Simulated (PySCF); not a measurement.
C$_{7}$H$_{7}$F$_{2}$ (doublet)

```xyz
16

C    -1.9572   -0.4731   -0.4020
C    -0.7735   -0.1162    0.5267
C    -0.2416    1.2364    0.1916
C     1.0463    1.4314   -0.1782
F     1.4685    2.6737   -0.4884
C     1.9653    0.3682   -0.2433
F     3.2383    0.5881   -0.6155
C     1.5537   -0.9302    0.0884
C     0.2755   -1.1762    0.4631
H    -2.7406    0.2749   -0.3158
H    -1.6198   -0.5107   -1.4343
H    -2.3661   -1.4430   -0.1316
H    -1.1901   -0.0892    1.5482
H    -0.9192    2.0742    0.2273
H     2.2866   -1.7207    0.0379
H    -0.0337   -2.1787    0.7144
```

Geometry: GFN2-xTB.

Theory: PySCF 2.14.0, density-fitted response routines, UKS B3LYP, pcH-1 on C F H, non-relativistic, mean-field spin-orbit, GIAO.

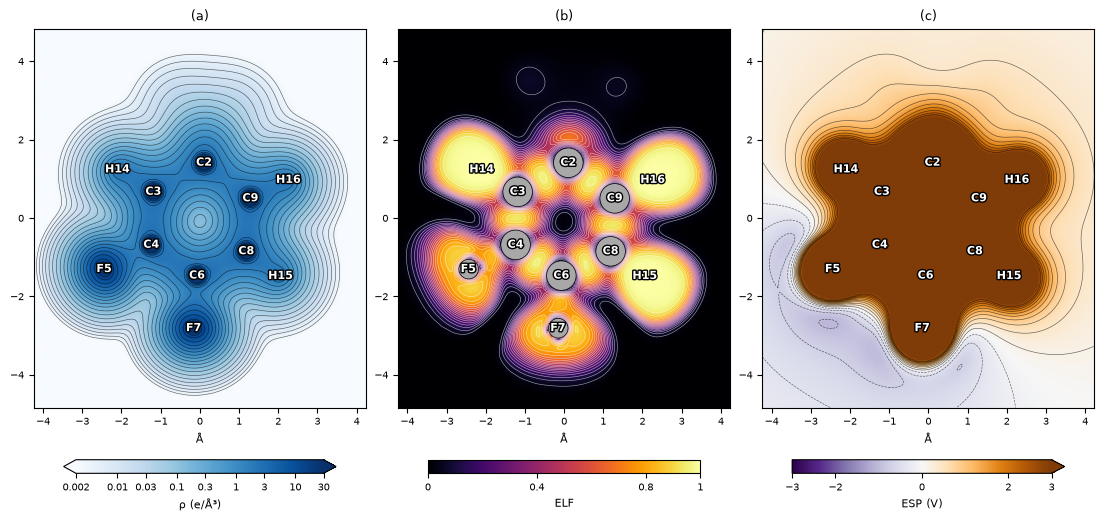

Figure 1. (a) total electron density; (b) electron localisation function; (c) molecular electrostatic potential on the plane of atoms C6, C8 and H15. Grey discs cover the atomic cores in the ELF map.

> What does the map show?

Atoms in the plane: C, F and H. C–F (1.34 Å): ρ at the midpoint is about 2.2 e/Å³, with its minimum of 1.8 e/Å³ about 0.5 Å from C; the ELF peaks at about 0.85 between the atoms, as expected for a shared but strongly polarised pair. C–C (1.35 Å): the density is about 2.2 e/Å³ at the midpoint; the ELF peaks at about 0.95 between the atoms; a covalent bond. C–H (1.08 Å): ρ at the midpoint is about 2 e/Å³; the ELF climbs to about 1 towards the hydrogen, as it does in any bond to H: an ordinary covalent bond to hydrogen. C–C (1.40 Å): ρ is about 2.1 e/Å³ halfway; the ELF peaks at about 0.95 between the atoms (localised, covalent bonding). C–C (1.49 Å): the density is about 1.7 e/Å³ at the midpoint; the ELF peaks at about 0.95 between the atoms: a covalent bond. The ELF also peaks beside F7 and F5, away from the bonds: non-bonding electrons, paired or unpaired. In this plane, outside the dense part of the molecule, the potential is most negative (−1.0 V) near F5.

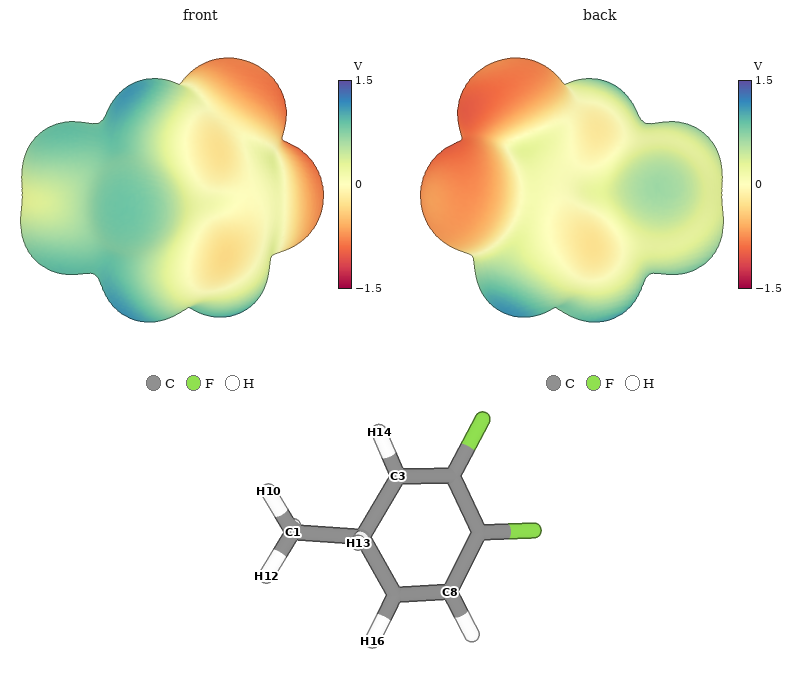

Figure 2. The electrostatic potential painted on the density surface at 0.002 e/bohr³, seen from the front and from behind; red is negative and blue positive. The bare structure is drawn below in the same view.

> Which sites attract a positive test charge, and which a negative one?

A positive charge is drawn to the negative regions and a negative charge to the positive ones. The most negative region (about −1.0 V) lies over F5 and F7, the most positive (about +1.1 V) over H14, H15 and H16.

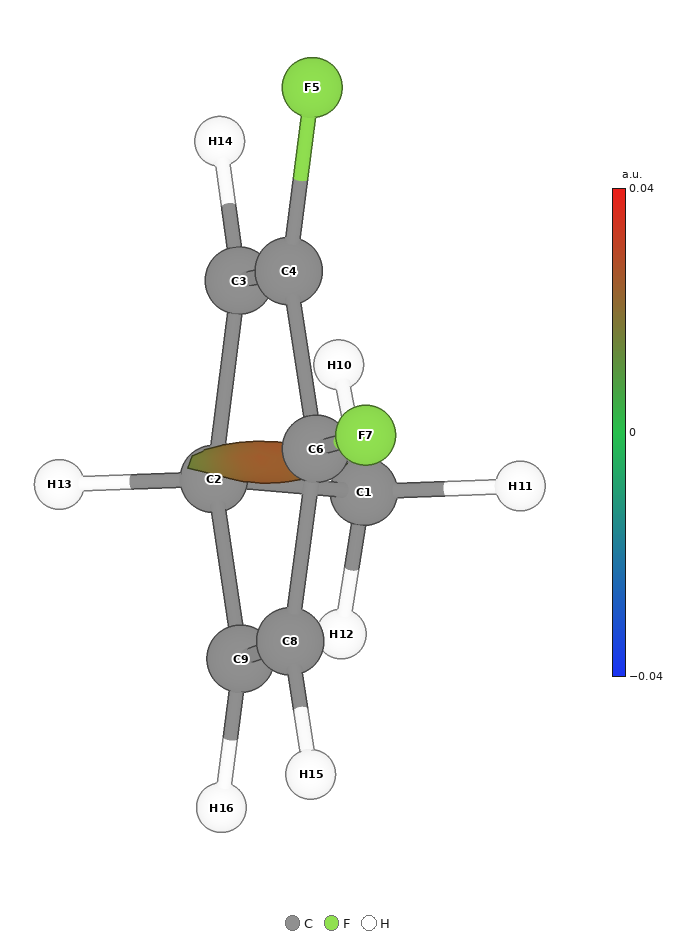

Figure 3. Non-covalent interaction (NCI) plot: the surface where the reduced density gradient is 0.5, for densities under 0.05 a.u., coloured by sign(λ₂)ρ; seen at an oblique angle.

> What holds or crowds the atoms apart from the covalent bonds?

Inside the ring or cage of C2, C3, C4, C6, C8 and C9: steric crowding (red).

The PySCF run behind this (16 atoms in its input) took 1.7 min on one thread of Arm Neoverse V1, with a peak memory of 0.98 GiB. The host was shared with other jobs, which can slow a run.
